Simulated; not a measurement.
# A defect in a wire: (4,0) C nanotube, N in place of one C, part 2 of 5

What does the defect do to the conductance?

DFT PBE, plane waves, PAW; relaxation of a wire's period (the session's first sound run).

So far. Step 2 (The relaxed wire): The cell's length comes to 4.216 Å with spin left out.

**3. The perfect wire**

This step: DFT PBE, plane waves, PAW; channels and complex bands of a perfect wire.

At the relaxed period the Bloch states of the perfect wire are found at each energy: those that move forward count the open channels, and those that decay describe how a disturbance dies away inside the wire itself. An energy step of 0.035 eV is under the 0.039 eV that the program asks for its thermal average at 300 K.

The input, input.yaml:

```yaml
crystal:
  lattice:
    - [9.932, 0.0, 0.0]
    - [0.0, 9.932, 0.0]
    - [0.0, 0.0, 4.2163403196]
  atoms:
    - { symbol: C, position: [0.330192775, 0.499977252, 0.002066957] }
    - { symbol: C, position: [0.499977252, 0.669761728, 0.002066957] }
    - { symbol: C, position: [0.499977252, 0.330192775, 0.002066957] }
    - { symbol: C, position: [0.669761728, 0.499977252, 0.002066957] }
    - { symbol: C, position: [0.330192775, 0.499977252, 0.331266377] }
    - { symbol: C, position: [0.499977252, 0.669761728, 0.331266377] }
    - { symbol: C, position: [0.499977252, 0.330192775, 0.331266377] }
    - { symbol: C, position: [0.669761728, 0.499977252, 0.331266377] }
    - { symbol: C, position: [0.37990611, 0.620048393, 0.502107724] }
    - { symbol: C, position: [0.37990611, 0.37990611, 0.502107724] }
    - { symbol: C, position: [0.620048393, 0.620048393, 0.502107724] }
    - { symbol: C, position: [0.620048393, 0.37990611, 0.502107724] }
    - { symbol: C, position: [0.37990611, 0.620048393, 0.83122561] }
    - { symbol: C, position: [0.37990611, 0.37990611, 0.83122561] }
    - { symbol: C, position: [0.620048393, 0.620048393, 0.83122561] }
    - { symbol: C, position: [0.620048393, 0.37990611, 0.83122561] }
kpoints:
  mp_grid: { grid: [1, 1, 19] }
scf:
  occupations: { method: fermi_dirac, width: 0.05 }
hamiltonian:
  xc: pbe
output:
  transmission:
    e_range: [-1.26, 1.26]
    de: 0.035
    kmesh: [1, 1]
    reduced_basis: true
    leads: [[0, 0]]
basis:
  ecutwfc: "350 eV"
```

On the command line:

```
> dft run input.yaml --threads 4 --pin off --max-ram 16384MiB --backend cpu --events-out ev --progress --plain --runs-dir out
```

Numbers of over 12 decimals in the logs are rounded to 6 here.

Log:

```text
Warning: basis.ecutwfc = 350 eV is below the records' recommended 420 eV, and the density's cutoff is lower with it unless basis.ecutrho_ratio is high enough to keep the records' density cutoff: compare with a run at a higher cutoff
[...]
Crystal: 16 atoms, lattice volume = 415.919 Å³
Basis set: ecut = 350 eV, 6209 PW (Γ)
Bands: 48, of which v1, the nominal top of the filled ones, is band 32 counted from 1 (31 counted from 0)
Symmetry: 16 space group operations
[...]
k-points: 10 of 19
[...]
SCF iter   1: F=—  HF=-4002.728136 eV  |F-HF|=—  |Δ(HF+E_count)|=         —  Δρ=7.22e-3  dr2=1.55e-1  ethr=1.77e-3  ⟨swp⟩=10.9  Hψ=3027  notcnv=0  defer=59
[...]
SCF iter   7: F=-4002.708173 eV  HF=-4002.708173 eV  |F-HF|=2.98e-9  |Δ(HF+E_count)|=   4.93e-8  Δρ=1.10e-6  dr2=7.24e-9  ethr=1.56e-10  ⟨swp⟩=19.3  Hψ=2603  notcnv=0
SCF 1 converged in 7 iterations: F = -4002.708173 eV  dr2 = 7.24e-9
[...]
transmission: 7 of 7 steps passed
SCF converged after 7 iterations
Free energy (F): -4002.708173 eV
[...]
Internal energy: -4002.685812 eV  (E = F + TS)
E sigma→0 (E₀):  -4002.696993 eV
Entropy (-TS):   -0.022361 eV (-1.398 meV/atom)
Fermi energy:    -1.683816 eV
[...]
--- Band table (eV; the first three rows and the last of 10) ---
  k-point 0: bands = [... 28 lower, -2.8626, -2.4055, -2.3884, -1.0439, -1.0439, -0.7493, -0.7493, 2.7795, ... 12 higher]
  k-point 1: bands = [... 28 lower, -2.6406, -2.3954, -2.3793, -1.3125, -1.3125, -0.4942, -0.4942, 2.7352, ... 12 higher]
  k-point 2: bands = [... 28 lower, -2.3671, -2.3512, -2.3082, -1.6992, -1.6992, -0.1455, -0.1455, 2.6082, ... 12 higher]
  k-point 9: bands = [... 28 lower, -4.2270, -4.2270, -1.9904, -1.9823, -0.0055, 0.3539, 1.8459, 1.8951, ... 12 higher]
--- Transmission ---
  basis      : 725 plane waves across, 7 finite elements along
  points     : 1, standing for a mesh of 1 x 1
  filling    : by the input's occupations and mesh, since the crystals that have channels conduct as metals do. If one of these is a semiconductor, that mesh has misplaced its level
  energies   : 73 from -1.260000 to 1.260000 eV about the Fermi level, 0.035000 eV apart; the leads are filled to 0.000000 eV, and channels, transmission and decay are at 0.000000 eV
  crystal 0  : C16, at the sites [0, 0], period 4.2163 Å: whole cells are its period
    offset         : up to 0.0000 Å between an atom of the period and one for which it stands
    filled         : 5.9 meV over the level at which it is neutral
    channels       : 3.000000e0 a spin
    conductance    : 2.3564e14 S/m² at 300 K; may be off by some 0.0 % by where its bands' edges are placed, 0.0 % from the distance to neutral
```

Elapsed: 7.6 min, on 4 threads of Arm Neoverse V1, shared host; peak memory 4.7 GiB; 27 min of CPU time.

Numbers from this step:

```yaml
energy_at_zero_smearing: -4002.6970 eV
channels_at_the_energy_nearest_the_fermi_level_one_spin: 3
conductance_of_the_lead_as_this_run_defines_it: 3.000 G₀
band_gap: 0 eV
```

Table of open channels of the lead, one spin by energy, zero at the Fermi level:

```
energy (eV)  open channels of the lead, one spin
     -1.190                                    2
     -1.085                                    3
     -1.015                                    3
     -0.910                                    3
     -0.805                                    3
     -0.700                                    5
     -0.595                                    5
     -0.490                                    5
     -0.385                                    5
     -0.315                                    5
     -0.210                                    3
     -0.105                                    3
      0.000                                    3
      0.105                                    3
      0.210                                    3
      0.315                                    3
      0.385                                    3
      0.490                                    3
      0.595                                    3
      0.700                                    1
      0.805                                    1
      0.910                                    1
      1.015                                    3
      1.085                                    3
      1.190                                    3
```

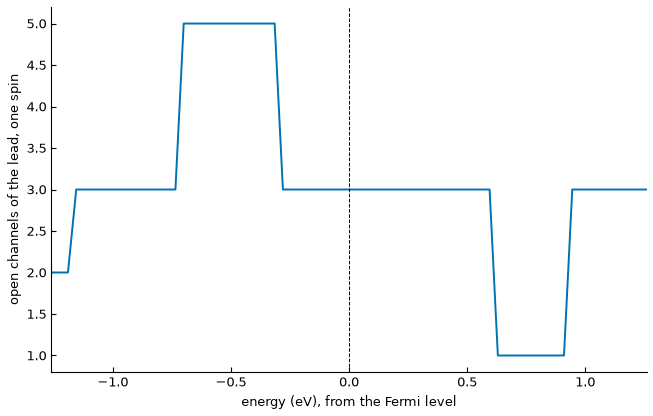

Open channels of the lead, one spin against energy.

The slowest values at each energy, most degenerate partners merged, listed up to 1.5 1/Å. Im kz of the slowest decaying states against energy, zero at the Fermi level:

```
energy (eV)  decay 1 (Å⁻¹)  decay 2 (Å⁻¹)  decay 3 (Å⁻¹)  decay 4 (Å⁻¹)
     -1.015          0.270          0.360          0.402          0.415
     -0.490          0.334          0.418          0.477          0.545
      0.000          0.323          0.324          0.374          0.461
      0.490          0.401          0.434          0.437          0.496
      1.015          0.419          0.473          0.477          0.522
```

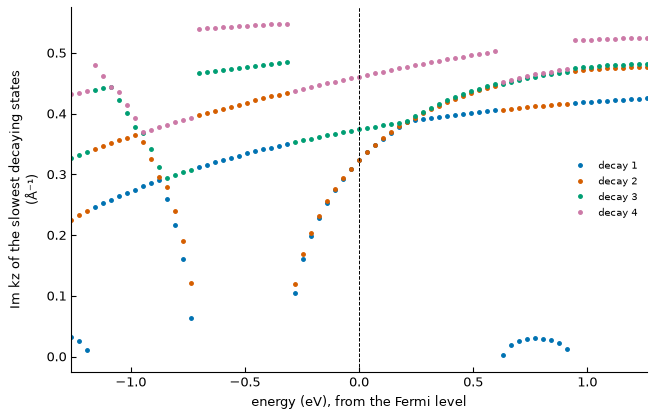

Im kz of the slowest decaying states, plotted against energy.

By hand: the program gives 2.3564 × 10^14 S/m² over the cell's cross-section of 98.64 Å² = 9.864 × 10^-19 m², so one cell conducts 2.324 × 10^-4 S. Divided by G0 = 2e²/h = 7.748 × 10^-5 S this is 3.00 G0, a resistance of 4.30 kΩ.

At the computed energy nearest the Fermi level there are 3 channels a spin, and the thermal average gives 3.00 G₀.

(Part 2 of 5 ends here.)

[Logs are printed without paths, hosts, clocks, repeated set-up lines and the standing remarks that a program may print on its own settings, such as how far it seeks lower states.]

[Hosts, paths, dates, database ids (printed as entryN), source tags and the programs' standing remarks are cut or masked in the printed files.]
